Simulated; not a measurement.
## Geometry relaxation, with input and output: C$_{2}$H$_{7}$NOSi (part 2 of 2)

The same run, continued: C$_{2}$H$_{7}$NOSi, SMILES C=C(O)N[SiH3]; RKS revPBE-D4/STO-3G. It belongs to a series of runs on one base structure; here: start relaxed.

Geometry of the input (Å):
```
C  -1.6004  0.5463  0.4331
C  -0.6471  -0.2247  0.7471
O  -0.8188  -0.9756  1.8688
N  0.6076  -0.4166  0.0819
Si 1.2528  0.2563  -1.2951
H  -2.5324  0.6607  1.0478
H  -1.6058  1.2196  -0.4575
H  -0.2560  -1.7775  1.6961
H  1.2652  -0.6903  0.7761
H  1.7611  1.6029  -0.8783
H  0.2468  0.3469  -2.3510
H  2.4038  -0.6033  -1.6351
```

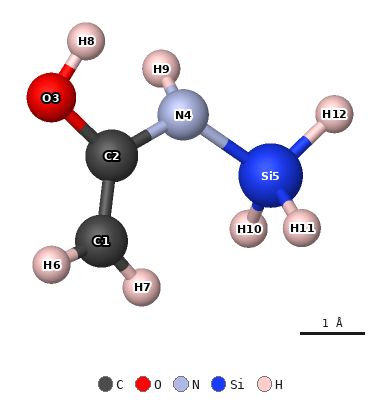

Fig. 1: The geometry at step 6 of the log (ball-and-stick view, seen at a tilt; atoms are numbered from 1 in the order of the input).

## Trajectory as extended XYZ (Å, eV, eV/Å), 11 frames, from step=1 to step=11
```
12
Properties=species:S:1:pos:R:3:forces:R:3 step=1 energy=-13433.39665
C    -1.6004    0.5463    0.4331   -6.8225   6.2069  -2.8615
C    -0.6471   -0.2247    0.7471    4.7814  -2.6031  -0.5191
O    -0.8188   -0.9756    1.8688   -1.0914  -0.6200   3.5515
N     0.6076   -0.4166    0.0819   -2.7165  -1.3958   0.9668
Si    1.2528    0.2563   -1.2951    1.6210   2.0544  -2.0602
H    -2.5324    0.6607    1.0478    0.7810  -0.5940  -0.4533
H    -1.6058    1.2196   -0.4575    0.4065  -0.3214   0.6258
H    -0.2560   -1.7775    1.6961    1.2418  -1.6873  -0.2182
H     1.2652   -0.6903    0.7761    2.0778  -0.9038   1.8147
H     1.7611    1.6029   -0.8783   -0.1121  -0.4497  -0.7505
H     0.2468    0.3469   -2.3510    0.1359   0.0115   0.0344
H     2.4038   -0.6033   -1.6351   -0.3030   0.3024  -0.1306
12
Properties=species:S:1:pos:R:3:forces:R:3 step=2 energy=-13434.32413
C    -1.6397    0.6077    0.4112   -1.2167   1.0689  -0.6278
C    -0.6603   -0.2537    0.7702    0.4172   0.3060  -0.4175
O    -0.8366   -1.0096    1.9480   -0.5186  -0.3022   0.9034
N     0.6066   -0.4707    0.1166   -0.7442  -0.7801   1.1667
Si    1.2574    0.2792   -1.2817    0.7847   1.0882  -1.4471
H    -2.6395    0.5785    0.9078    0.7452  -0.0338  -0.1997
H    -1.5184    1.3719   -0.3901    0.0862  -0.5411   0.3857
H    -0.2210   -1.8202    1.8018    0.3062  -0.3909  -0.1321
H     1.2993   -0.7862    0.8255    0.4854  -0.1340   0.2281
H     1.7799    1.6399   -1.0308   -0.1595  -0.2731  -0.0227
H     0.2604    0.3574   -2.3418   -0.0713  -0.0575   0.1004
H     2.3887   -0.5494   -1.7030   -0.1146   0.0496   0.0626
12
Properties=species:S:1:pos:R:3:forces:R:3 step=3 energy=-13434.43836
C    -1.6161    0.6246    0.3797    0.0212   0.0789   0.0080
C    -0.6414   -0.2445    0.8023   -0.2827   0.1688  -0.3542
O    -0.8884   -1.0612    1.9575   -0.0705   0.0137   0.1491
N     0.6272   -0.4907    0.1561   -0.0945  -0.4360   0.5710
Si    1.2433    0.3040   -1.2837    0.1372   0.2904  -0.4500
H    -2.5942    0.6471    0.8986    0.3406  -0.0505  -0.2531
H    -1.4596    1.3196   -0.4695    0.0209  -0.2363   0.4230
H    -0.2496   -1.8700    1.8044    0.0220   0.1472  -0.0893
H     1.3514   -0.7897    0.8626   -0.0244   0.0892  -0.1240
H     1.7299    1.6664   -1.0464   -0.0530  -0.0300   0.0464
H     0.2037    0.3491   -2.3043   -0.0201  -0.0509   0.0761
H     2.3707   -0.5100   -1.7235    0.0034   0.0156  -0.0030
12
Properties=species:S:1:pos:R:3:forces:R:3 step=4 energy=-13434.44873
C    -1.5596    0.6651    0.3815    0.3469  -0.0938  -0.2280
C    -0.6330   -0.2527    0.7841   -0.4811   0.1476   0.7114
O    -0.9180   -1.0778    1.9297    0.1703  -0.0490  -0.4459
N     0.6343   -0.5885    0.1849    0.0319   0.1088  -0.5379
Si    1.1949    0.2709   -1.2674    0.0831  -0.0178  -0.2654
H    -2.5728    0.6466    0.7944   -0.0413   0.0640   0.1286
H    -1.3261    1.4065   -0.3870   -0.0327   0.0995  -0.1418
H    -0.2286   -1.8222    1.7071   -0.0823  -0.4132   0.4382
H     1.3942   -0.7208    0.8993    0.0387   0.0509   0.3203
H     1.5841    1.6537   -0.9929   -0.0692   0.0450  -0.0255
H     0.1370    0.2162   -2.2659   -0.0016   0.0595   0.0283
H     2.3705   -0.4522   -1.7339    0.0374  -0.0015   0.0179
12
Properties=species:S:1:pos:R:3:forces:R:3 step=5 energy=-13434.49467
C    -1.5477    0.6570    0.3668    0.1952  -0.1308   0.0672
C    -0.6326   -0.2656    0.7922   -0.2386   0.0678   0.2556
O    -0.9385   -1.0986    1.9291    0.1562  -0.0175  -0.3010
N     0.6396   -0.5722    0.1798    0.1254  -0.0671  -0.1677
Si    1.1999    0.2793   -1.2844   -0.0831   0.0161   0.0429
H    -2.5516    0.6754    0.8071   -0.0139   0.0429   0.0006
H    -1.2998    1.4002   -0.3993   -0.0226   0.0113  -0.0296
H    -0.2578   -1.8739    1.7700   -0.1255   0.0299   0.1185
H     1.3901   -0.7218    0.9077   -0.0280   0.0559   0.0323
H     1.5557    1.6751   -1.0263    0.0020   0.0091  -0.0098
H     0.1333    0.2279   -2.2737    0.0264  -0.0334  -0.0065
H     2.3862   -0.4379   -1.7351    0.0064   0.0160  -0.0024
12
Properties=species:S:1:pos:R:3:forces:R:3 step=6 energy=-13434.50581
C    -1.5138    0.6806    0.3821    0.0261  -0.1128   0.1063
C    -0.6288   -0.2711    0.8003   -0.1931  -0.0292   0.0401
O    -0.9733   -1.1482    1.8879    0.0718   0.0596  -0.1311
N     0.6438   -0.5859    0.1869    0.1176  -0.0846  -0.0008
Si    1.1779    0.2661   -1.2884    0.0157   0.0383   0.0340
H    -2.5286    0.7043    0.7961   -0.0282   0.0682   0.0101
H    -1.2349    1.4410   -0.3555   -0.0057   0.0169  -0.0357
H    -0.2653   -1.9019    1.7546   -0.0776   0.0429   0.0094
H     1.3910   -0.6620    0.9302    0.0955   0.0009  -0.0110
H     1.4774    1.6784   -1.0530   -0.0231   0.0307  -0.0175
H     0.1314    0.1450   -2.2910   -0.0156  -0.0184  -0.0044
H     2.4000   -0.4016   -1.7163    0.0167  -0.0125   0.0005
12
Properties=species:S:1:pos:R:3:forces:R:3 step=7 energy=-13434.51208
C    -1.4949    0.6975    0.3983    0.0584  -0.0469   0.0107
C    -0.6265   -0.2762    0.7992    0.1256   0.0120  -0.0420
O    -0.9869   -1.1533    1.8739    0.0138  -0.0403   0.0007
N     0.6562   -0.6023    0.1866   -0.1915   0.0406   0.0059
Si    1.1719    0.2652   -1.2891    0.0174  -0.0762   0.0204
H    -2.5058    0.7467    0.8214   -0.0067   0.0123  -0.0047
H    -1.2051    1.4595   -0.3344   -0.0003   0.0207  -0.0141
H    -0.3090   -1.9288    1.7234   -0.0135   0.0073   0.0123
H     1.4077   -0.6732    0.9277    0.0109   0.0349   0.0113
H     1.3854    1.6997   -1.0964   -0.0223   0.0144   0.0260
H     0.1465    0.0571   -2.3010    0.0204   0.0052  -0.0093
H     2.4374   -0.3471   -1.6757   -0.0123   0.0161  -0.0172
12
Properties=species:S:1:pos:R:3:forces:R:3 step=8 energy=-13434.51376
C    -1.4739    0.7087    0.4021    0.0098  -0.0104   0.0092
C    -0.6237   -0.2822    0.7980    0.0121   0.0343   0.0059
O    -1.0003   -1.1698    1.8586   -0.0191   0.0162  -0.0002
N     0.6566   -0.6185    0.1899    0.0277  -0.0203   0.0539
Si    1.1619    0.2520   -1.2888   -0.0017   0.0554  -0.0457
H    -2.4852    0.7750    0.8223   -0.0093   0.0004  -0.0065
H    -1.1670    1.4757   -0.3196   -0.0072  -0.0098   0.0070
H    -0.3194   -1.9416    1.7093    0.0177  -0.0209  -0.0007
H     1.4103   -0.6444    0.9363   -0.0419  -0.0021  -0.0541
H     1.3144    1.6975   -1.0931    0.0158  -0.0695  -0.0110
H     0.1526    0.0104   -2.3116    0.0394  -0.0030   0.0220
H     2.4505   -0.3181   -1.6694   -0.0433   0.0297   0.0201
12
Properties=species:S:1:pos:R:3:forces:R:3 step=9 energy=-13434.51433
C    -1.4771    0.7089    0.4057   -0.0020  -0.0013  -0.0035
C    -0.6232   -0.2787    0.8015    0.0033  -0.0012  -0.0205
O    -0.9974   -1.1659    1.8633   -0.0039   0.0006   0.0129
N     0.6531   -0.6171    0.1870   -0.0303  -0.0023  -0.0022
Si    1.1614    0.2541   -1.2904    0.0277   0.0225  -0.0102
H    -2.4893    0.7716    0.8250    0.0051   0.0024  -0.0004
H    -1.1757    1.4725   -0.3219   -0.0005  -0.0035   0.0090
H    -0.3184   -1.9398    1.7129    0.0048   0.0014  -0.0020
H     1.4084   -0.6539    0.9283    0.0171  -0.0014   0.0078
H     1.3257    1.6961   -1.0932   -0.0140  -0.0214  -0.0057
H     0.1597    0.0128   -2.3187    0.0048   0.0060   0.0074
H     2.4498   -0.3159   -1.6653   -0.0120  -0.0017   0.0075
12
Properties=species:S:1:pos:R:3:forces:R:3 step=10 energy=-13434.51442
C    -1.4774    0.7082    0.4049   -0.0011   0.0009  -0.0028
C    -0.6231   -0.2788    0.8013   -0.0122  -0.0018  -0.0178
O    -0.9951   -1.1612    1.8679   -0.0033   0.0019   0.0104
N     0.6498   -0.6217    0.1826   -0.0168   0.0067  -0.0027
Si    1.1620    0.2556   -1.2902    0.0141   0.0142  -0.0177
H    -2.4882    0.7734    0.8272    0.0078   0.0022   0.0015
H    -1.1776    1.4692   -0.3259   -0.0009  -0.0029   0.0053
H    -0.3180   -1.9369    1.7186    0.0054  -0.0034  -0.0024
H     1.4063   -0.6640    0.9222    0.0213  -0.0031   0.0170
H     1.3220    1.6973   -1.0904   -0.0096  -0.0166   0.0021
H     0.1641    0.0157   -2.3222    0.0017   0.0040   0.0012
H     2.4519   -0.3121   -1.6621   -0.0064  -0.0023   0.0060
12
Properties=species:S:1:pos:R:3:forces:R:3 step=11 energy=-13434.51447
C    -1.4789    0.7072    0.4039   -0.0009   0.0026   0.0043
C    -0.6245   -0.2802    0.7991    0.0021   0.0051   0.0067
O    -0.9931   -1.1591    1.8702   -0.0020   0.0012  -0.0017
N     0.6478   -0.6230    0.1797   -0.0079  -0.0017  -0.0045
Si    1.1625    0.2560   -1.2915    0.0044  -0.0037   0.0048
H    -2.4867    0.7765    0.8322    0.0018  -0.0028  -0.0040
H    -1.1799    1.4677   -0.3276   -0.0003  -0.0017  -0.0011
H    -0.3165   -1.9354    1.7215    0.0015  -0.0009  -0.0026
H     1.4047   -0.6679    0.9195    0.0040  -0.0006   0.0032
H     1.3195    1.6967   -1.0879   -0.0029   0.0033  -0.0003
H     0.1682    0.0174   -2.3270   -0.0023   0.0001  -0.0021
H     2.4537   -0.3112   -1.6582    0.0026  -0.0010  -0.0028
```

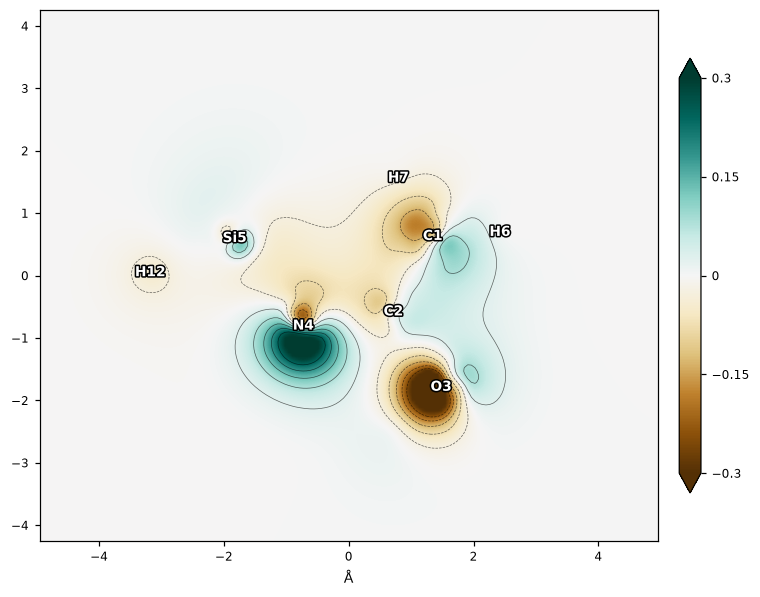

Fig. 2: One frontier orbital on the plane of atoms C1, C2 and N4 (values in Å⁻³ᐟ²; the overall sign is arbitrary). The HOMO, at −1.88 eV. Its weight (Hirshfeld) is mainly on C1 (40 %), O3 (25 %), N4 (15 %) and C2 (15 %).

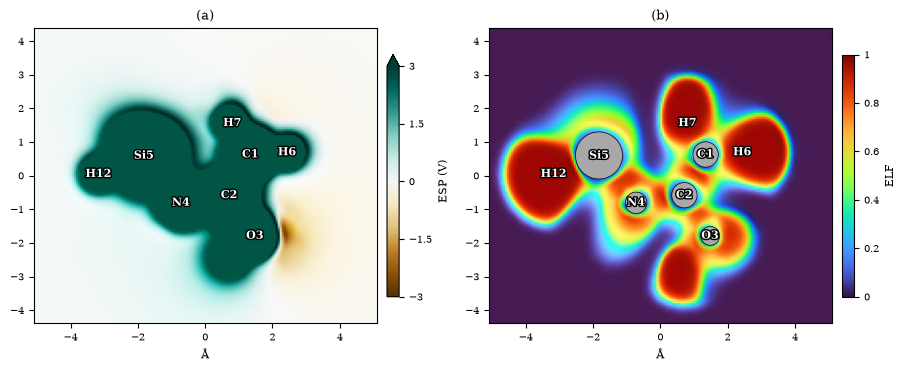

Fig. 3: (a) molecular electrostatic potential; (b) electron localisation function on the plane of atoms C1, C2 and N4. Grey discs, where drawn, cover atomic cores. The plane passes through C, O, N, Si and H nuclei. C–N (1.46 Å): the ELF peaks at about 0.90 between the atoms (a covalent bond). Si–N (1.79 Å): the ELF peaks at about 0.90 between the atoms (a polar covalent bond).

## Summary

```csv
quantity,value
outcome,converged
total energy,−13434.5145 eV
mean-field energy,−13433.7134 eV
largest force (length of the vector) at the end,0.009 eV/Å
wall time,24 s
peak memory,0.13 GiB
```

Hardware used: one thread of Arm Neoverse V1. The host was shared with other jobs. The program was a development build.
